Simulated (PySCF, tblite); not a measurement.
# C6H8B2: geometry, infrared bands and NMR shifts

Wanted: the infrared bands and NMR shifts of C6H8B2 (`C#CBC#CB(C)C`), by calculation.

The runs use tblite 0.8.0 and PySCF 2.14.0, with density-fitted response routines of our own; the level of theory stands in each step. All values are computed, except where a source is named. Atoms count from 0, in the outputs and in this text.

## (1) Starting geometry

16 atoms, charge 0, multiplicity 1; geometry from: force field or distance geometry start.

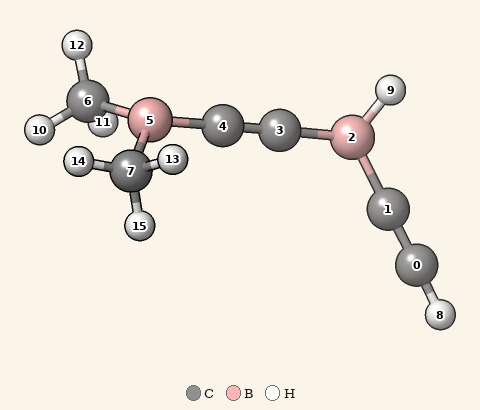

As it starts; carbon grey, boron pink, hydrogen white, atoms numbered.

## (2) Relaxing the molecule with GFN2-xTB

Job settings and geometry (Å):

```
{"job": {"kind": "relax", "xc": "GFN2-xTB", "basis": "xTB"}, "charge": 0, "multiplicity": 1}
C      3.897800     1.931600     1.448400
C      3.432000     0.929800     0.960300
B      2.848800    -0.364600     0.345800
C      1.339700    -0.448200    -0.002200
C      0.160300    -0.511100    -0.251300
B     -1.357200    -0.563400    -0.611200
C     -2.214500    -1.558800     0.280300
C     -2.108900     0.774600    -1.077500
H      4.281200     2.816200     1.884800
H      3.575900    -0.929100    -0.391700
H     -3.220300    -1.137900     0.504600
H     -1.698000    -1.618800     1.263700
H     -2.314900    -2.568800    -0.142900
H     -1.527600     1.089900    -1.991600
H     -3.170200     0.608300    -1.315000
H     -1.931600     1.559100    -0.298000
```

On the command line:

```sh
> OMP_NUM_THREADS=1 python probes_run.py task.json out
```

The driver reads the jobs from task.json and runs them one after another.

Standard output:

```text
step      E/eV     max force
  0    -522.89558    2.542
  1    -523.03753    4.042
  2    -523.29036    1.380
  3    -523.39805    2.226
  4    -523.41546    3.112
  5    -523.47029    0.510
  6    -523.48361    0.423
  7    -523.51933    0.573
  8    -523.52919    0.340
  9    -523.54410    0.219
 10    -523.55534    0.407
 11    -523.56628    0.342
 12    -523.57301    0.217
 13    -523.57911    0.228
 14    -523.58581    0.300
 15    -523.59269    0.291
 16    -523.59869    0.189
 17    -523.60373    0.160
 18    -523.60783    0.172
 19    -523.61077    0.169
 20    -523.61248    0.090
 21    -523.61363    0.081
 22    -523.61501    0.145
 23    -523.61692    0.169
 24    -523.61895    0.146
 25    -523.62031    0.078
 26    -523.62099    0.066
 27    -523.62156    0.088
 28    -523.62235    0.093
 29    -523.62324    0.087
 30    -523.62401    0.065
 31    -523.62465    0.064
 32    -523.62536    0.086
 33    -523.62622    0.082
 34    -523.62702    0.080
 35    -523.62751    0.049
 36    -523.62781    0.054
 37    -523.62809    0.054
 38    -523.62841    0.043
 39    -523.62871    0.044
 40    -523.62895    0.042
 41    -523.62920    0.038
 42    -523.62952    0.047
 43    -523.62995    0.047
 44    -523.63035    0.054
 45    -523.63069    0.059
 46    -523.63107    0.059
 47    -523.63159    0.053
 48    -523.63215    0.048
 49    -523.63258    0.042
 50    -523.63284    0.041
 51    -523.63311    0.052
 52    -523.63357    0.072
 53    -523.63427    0.090
 54    -523.63508    0.092
 55    -523.63579    0.075
 56    -523.63650    0.079
 57    -523.63760    0.081
 58    -523.63941    0.119
 59    -523.64157    0.161
 60    -523.64328    0.126
 61    -523.64413    0.068
 62    -523.64440    0.160
 63    -523.64491    0.066
 64    -523.64532    0.095
 65    -523.64568    0.076
 66    -523.64606    0.092
 67    -523.64644    0.044
 68    -523.64677    0.034
 69    -523.64701    0.049
 70    -523.64723    0.035
 71    -523.64740    0.036
 72    -523.64753    0.026
 73    -523.64762    0.026
 74    -523.64769    0.021
 75    -523.64776    0.019
 76    -523.64780    0.019
 77    -523.64784    0.019
 78    -523.64788    0.019
 79    -523.64793    0.021
 80    -523.64798    0.017
 81    -523.64802    0.019
 82    -523.64808    0.024
 83    -523.64818    0.036
 84    -523.64836    0.053
 85    -523.64862    0.058
 86    -523.64886    0.039
 87    -523.64902    0.035
 88    -523.64914    0.038
 89    -523.64928    0.042
 90    -523.64946    0.038
 91    -523.64966    0.032
 92    -523.64984    0.029
 93    -523.64997    0.024
 94    -523.65005    0.024
 95    -523.65012    0.020
 96    -523.65016    0.017
 97    -523.65020    0.014
 98    -523.65022    0.011
 99    -523.65024    0.014
100    -523.65026    0.016
101    -523.65029    0.016
102    -523.65033    0.021
103    -523.65038    0.021
104    -523.65041    0.015
105    -523.65044    0.014
106    -523.65046    0.012
107    -523.65048    0.015
108    -523.65049    0.011
109    -523.65050    0.010
110    -523.65050    0.011
111    -523.65051    0.006
```

Hardware: 1 thread of Arm Neoverse N1, shared host.

Step by step: (not every step is listed)

```csv
step,energy from step 0 (eV),largest force (eV/Å)
0,0.0000,2.5416
1,-0.1419,4.0424
2,-0.3948,1.3804
3,-0.5025,2.2255
4,-0.5199,3.1116
5,-0.5747,0.5096
6,-0.5880,0.4229
7,-0.6237,0.5730
8,-0.6336,0.3404
17,-0.7082,0.1597
26,-0.7254,0.0661
35,-0.7319,0.0491
44,-0.7348,0.0536
53,-0.7387,0.0896
62,-0.7488,0.1601
71,-0.7518,0.0361
80,-0.7524,0.0166
89,-0.7537,0.0417
98,-0.7546,0.0108
106,-0.7549,0.0117
107,-0.7549,0.0148
108,-0.7549,0.0112
109,-0.7549,0.0101
110,-0.7549,0.0108
111,-0.7549,0.0058
```

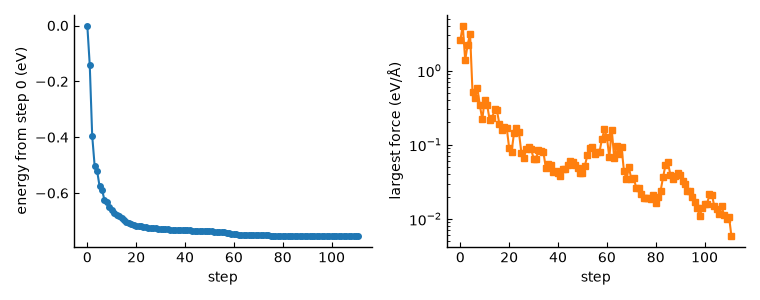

Energy and force, step by step.

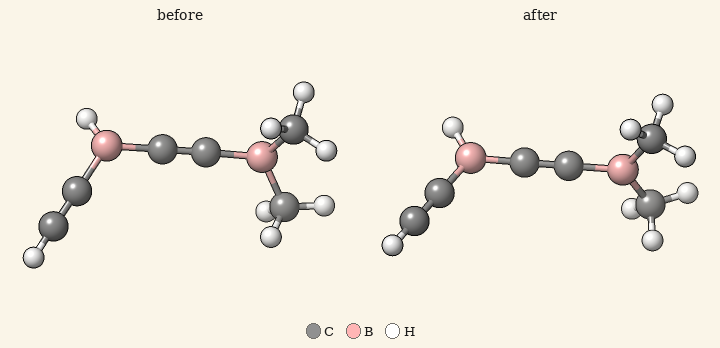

The geometry before (left) and after (right).

Distances of close pairs at the start and the end, largest changes first:

```csv
bond,before (Å),after (Å),change (Å)
C4–B5,1.560,1.496,-0.064
B2–C3,1.551,1.493,-0.058
C1–B2,1.547,1.506,-0.041
C7–H13,1.128,1.088,-0.040
C7–H15,1.120,1.091,-0.029
C6–H10,1.113,1.088,-0.025
C6–H11,1.112,1.088,-0.025
B5–C7,1.604,1.581,-0.023
```

The final coordinates are the input of the step that follows.

## (3) Infrared spectrum with GFN2-xTB

Job settings and geometry (Å):

```
{"job": {"kind": "ir", "xc": "GFN2-xTB", "basis": "xTB"}, "charge": 0, "multiplicity": 1}
C      3.961403     1.658571     1.715309
C      3.456729     0.884826     0.941032
B      2.833854    -0.083155    -0.030552
C      1.346210    -0.166342    -0.123663
C      0.129515    -0.243356    -0.208857
B     -1.359569    -0.344487    -0.314010
C     -2.132740    -1.418827     0.550153
C     -2.141156     0.621147    -1.291456
H      4.404272     2.332993     2.390532
H      3.510711    -0.762309    -0.706678
H     -3.139264    -1.100211     0.812226
H     -1.611353    -1.700071     1.462288
H     -2.238816    -2.328281    -0.042786
H     -1.557184     0.924747    -2.157617
H     -3.080972     0.199073    -1.640071
H     -2.389239     1.534624    -0.749231
```

Standard output:

```text
mode    cm-1     km/mol
  1      36.9      0.45
  2      44.3      0.13
  3      55.4      0.34
  4      85.5      1.49
  5      89.1      0.06
  6     146.8      0.16
  7     228.0      0.10
  8     250.8      0.03
  9     266.5      1.24
 10     276.3      0.03
 11     385.6      3.06
 12     450.2      0.01
 13     464.2      0.74
 14     600.8      0.72
 15     649.1     24.83
 16     663.8     28.86
 17     713.7     83.06
 18     725.0      4.21
 19     829.5      0.10
 20     854.4    134.06
 21     865.8     27.01
 22     892.5      4.68
 23     943.0     30.89
 24    1120.5    135.21
 25    1132.2     16.67
 26    1276.4    357.58
 27    1376.7     27.64
 28    1383.0      0.92
 29    1482.1      0.55
 30    1482.9      1.23
 31    1491.1      3.10
 32    1494.3      1.30
 33    2165.3     23.44
 34    2198.1     36.27
 35    2607.6    136.73
 36    2993.2      0.23
 37    2995.8     48.78
 38    3028.3     11.58
 39    3032.3     51.90
 40    3033.7     36.77
 41    3035.1     38.56
 42    3359.6      2.16
```

Which atoms move in the most intense modes:

| cm⁻¹ | km/mol | atoms |
| --- | --- | --- |
| 714 | 83.1 | H8 50 %, H9 18 %, B2 17 % |
| 854 | 134.1 | B5 23 %, H12 17 %, H15 16 %, H13 13 % |
| 1120 | 135.2 | B5 67 %, C6 11 % |
| 1276 | 357.6 | B5 36 %, B2 26 %, C3 14 %, C4 14 % |
| 2608 | 136.7 | H9 92 % |
| 2996 | 48.8 | H12 47 %, H15 43 % |
| 3032 | 51.9 | H13 60 %, H10 25 % |
| 3035 | 38.6 | H11 79 % |

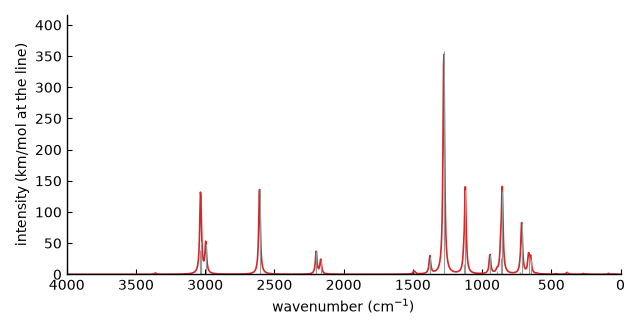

The infrared spectrum from these modes, unscaled. Lines are broadened to a width of 14 cm⁻¹ (Lorentzian).

## (4) NMR shieldings: PBE0/pcSseg-1

Settings changed since step 3:

```diff
@@ -1,2 +1,2 @@
-{"job": {"kind": "ir", "xc": "GFN2-xTB", "basis": "xTB"}, "charge": 0, "multiplicity": 1}
+{"job": {"kind": "nmr", "xc": "PBE0", "basis": "pcSseg-1"}, "charge": 0, "multiplicity": 1}
 C      3.961403     1.658571     1.715309
```

Method: GIAO PBE0/pcSseg-1 NMR shielding, non-relativistic, gas phase.

Standard output:

```text
coarse grid: 13648 points
cycle   1  E = -282.5420701345  dE =  8.004e-01  |g| = 5.142e-01  |ddm| = 3.620e+00
cycle   2  E = -282.5337381170  dE =  8.332e-03  |g| = 5.473e-01  |ddm| = 1.072e+00
cycle   3  E = -282.6092403854  dE = -7.550e-02  |g| = 1.398e-01  |ddm| = 5.062e-01
cycle   4  E = -282.6137680571  dE = -4.528e-03  |g| = 4.175e-02  |ddm| = 1.102e-01
cycle   5  E = -282.6141683807  dE = -4.003e-04  |g| = 1.564e-02  |ddm| = 4.134e-02
cycle   6  E = -282.6142247641  dE = -5.638e-05  |g| = 8.660e-03  |ddm| = 1.655e-02
cycle   7  E = -282.6142435628  dE = -1.880e-05  |g| = 6.727e-04  |ddm| = 6.250e-03
cycle   8  E = -282.6142436819  dE = -1.191e-07  |g| = 2.624e-04  |ddm| = 8.357e-04
final grid: 132640 points
cycle   9  E = -282.6598183952  dE = -3.748e-05  |g| = 7.136e-03  |ddm| = 3.546e-02
cycle  10  E = -282.6598176516  dE =  7.435e-07  |g| = 7.413e-03  |ddm| = 1.284e-02
cycle  11  E = -282.6598314862  dE = -1.383e-05  |g| = 1.155e-03  |ddm| = 6.283e-03
cycle  12  E = -282.6598318055  dE = -3.193e-07  |g| = 5.352e-04  |ddm| = 1.171e-03
cycle  13  E = -282.6598318757  dE = -7.012e-08  |g| = 1.015e-04  |ddm| = 3.931e-04
cycle  14  E = -282.6598318771  dE = -1.423e-09  |g| = 6.846e-05  |ddm| = 1.187e-04
cycle  15  E = -282.6598318783  dE = -1.228e-09  |g| = 1.268e-05  |ddm| = 5.260e-05
cycle  16  E = -282.6598318784  dE = -4.491e-11  |g| = 4.255e-06  |ddm| = 1.404e-05
converged SCF energy = -282.6598318784

GIAO shielding tensors (ppm)
atom      isotropic    diamagn.    paramagn.     s11        s22        s33       span
  0 C       57.819     261.544    -203.725      5.689     21.520    146.248    140.559
  1 C       88.927     254.838    -165.910    -15.449     -7.817    290.048    305.496
  2 B       57.729     197.177    -139.448      7.978     29.874    135.334    127.357
  3 C       27.228     262.369    -235.141    -43.241    -29.933    154.857    198.098
  4 C       26.150     261.965    -235.815    -64.382    -19.987    162.820    227.202
  5 B       32.261     192.202    -159.941    -43.537     14.980    125.340    168.877
  6 C      171.839     252.859     -81.020    149.161    178.355    188.003     38.842
  7 C      171.986     252.927     -80.941    149.468    178.359    188.130     38.662
  8 H       27.476      33.355      -5.879     24.901     25.422     32.106      7.205
  9 H       25.858      27.952      -2.094     24.745     25.739     27.089      2.344
 10 H       30.571      29.675       0.896     26.943     29.597     35.172      8.228
 11 H       30.446      31.934      -1.488     26.399     29.464     35.474      9.075
 12 H       30.993      29.217       1.776     27.361     28.719     36.899      9.538
 13 H       30.472      31.458      -0.987     26.428     29.448     35.539      9.111
 14 H       30.572      29.195       1.377     26.888     29.673     35.155      8.267
 15 H       30.986      30.610       0.376     27.362     28.771     36.826      9.463
```

It took 44 s on 1 thread of Arm Neoverse N1, shared host; peak memory 0.78 GiB.

The references, computed at this level on geometries of the same kind, shield at (ppm): 1H TMS 31.72, 13C TMS 186.9, 11B BF3·OEt2 100.1. Their shielding less the atom's gives the shift. The references are single molecules in the gas phase. Atoms listed in one row are averaged.

```
                       atoms                              environment  σ (ppm)  δ (ppm)  δ scaled to CDCl3
                          C4                            alkyne carbon     26.2    160.8              155.0
                          C3                            alkyne carbon     27.2    159.7              153.9
                          C0                   terminal alkyne carbon     57.8    129.1              124.1
                          C1                            alkyne carbon     88.9     98.0               93.7
                      C6, C7                methyl carbon bonded to B    171.9     15.0               12.7
                          H9        hydrogen on a boron bonded to 2 C    25.86     5.86                  –
                          H8     hydrogen on a terminal alkyne carbon    27.48     4.24               4.10
H10, H11, H12, H13, H14, H15  hydrogen on a methyl carbon bonded to B    30.67     1.04               1.09
                          B5                      boron bonded to 3 C     32.3     67.8                  –
                          B2                   boron bonded to 2 C, H     57.7     42.3                  –
```

The scaled column applies a straight-line fit of computed shieldings to shifts measured in CDCl3 (root-mean-square error 0.16 ppm for H, 1.9 ppm for C).

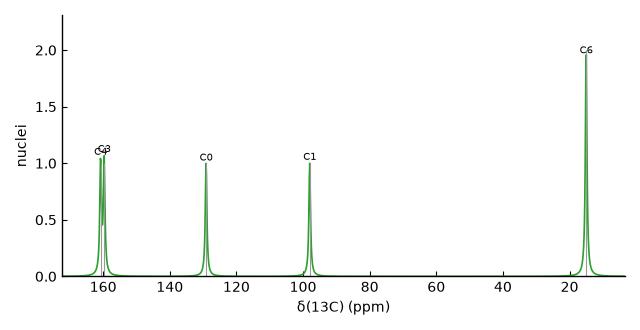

13C lines at the computed shifts, without couplings. Lines are broadened to a width of 0.58 ppm (Lorentzian).

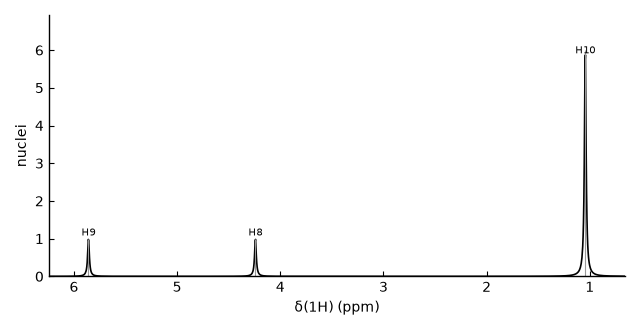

1H lines at the computed shifts, without couplings. Lines are broadened to a width of 0.02 ppm (Lorentzian).

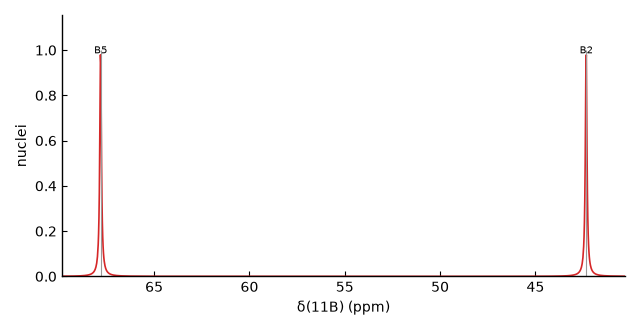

11B lines at the computed shifts, without couplings. Lines are broadened to a width of 0.10 ppm (Lorentzian).

Charges from the same density, by scheme (e):

```
 atoms  Mulliken    IAO  Hirshfeld  ESP fit
    C0     -0.21  -0.17      -0.07    -0.32
    C1     -0.05  -0.12      -0.11    -0.15
    B2      0.32   0.08       0.15     0.39
    C3     -0.22  -0.09      -0.08    -0.07
    C4     -0.16  -0.08      -0.07    -0.41
    B5      0.45   0.29       0.20     0.83
C6, C7     -0.51  -0.57      -0.19    -0.75
```

IAO charges:

C0 -0.17; C1 -0.12; B2 0.08; C3 -0.09; C4 -0.08; B5 0.29; C6 -0.57; C7 -0.57; H8 0.21; H9 0.04; H10 0.15; H11 0.16; H12 0.17; H13 0.16; H14 0.15; H15 0.17

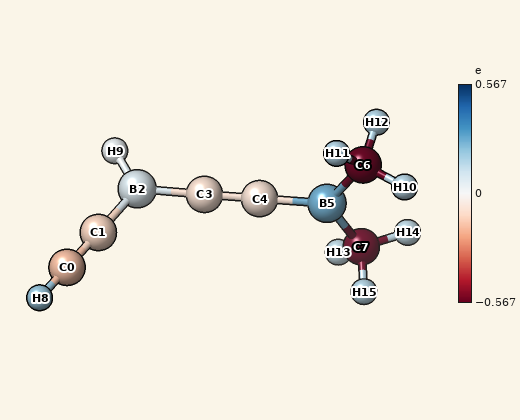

IAO charges, as colours on the atoms.

Mayer bond orders: C0–C1 2.46, C1–B2 1.06, B2–C3 1.15, C3–C4 2.33, C4–B5 1.07, B5–C6 1.03, B5–C7 1.02.

## (5) What came out

| quantity | value |
| --- | --- |
| strongest single infrared mode (GFN2-xTB) | 1276 cm⁻¹, 358 km/mol |
| zero-point energy (GFN2-xTB) | 73.2 kcal/mol |
| 13C shifts against TMS (PBE0/pcSseg-1, means over atoms taken as alike) | 160.8, 159.7, 129.1, 98.0, 15.0 ppm |
| 1H shifts against TMS (PBE0/pcSseg-1, means over atoms taken as alike) | 5.86, 4.24, 1.04 ppm |
| 11B shifts against BF3·OEt2 (PBE0/pcSseg-1) | 67.8, 42.3 ppm |

**Reading.** The optimisation took 111 steps and gained 0.755 eV; among the close pairs (by a distance rule), C4–B5 changed most, from 1.560 to 1.496 Å. All 42 modes are real, so the xTB geometry is a minimum. The strongest single mode, at 1276 cm⁻¹, is carried by B5, B2, C3, C4. GFN2-xTB is a fitted tight-binding method: band positions and strengths are rough. Its intensities can rank the bands wrongly. At PBE0/pcSseg-1: The widest tensor belongs to C1: span 305 ppm, with a paramagnetic part of -166 ppm.
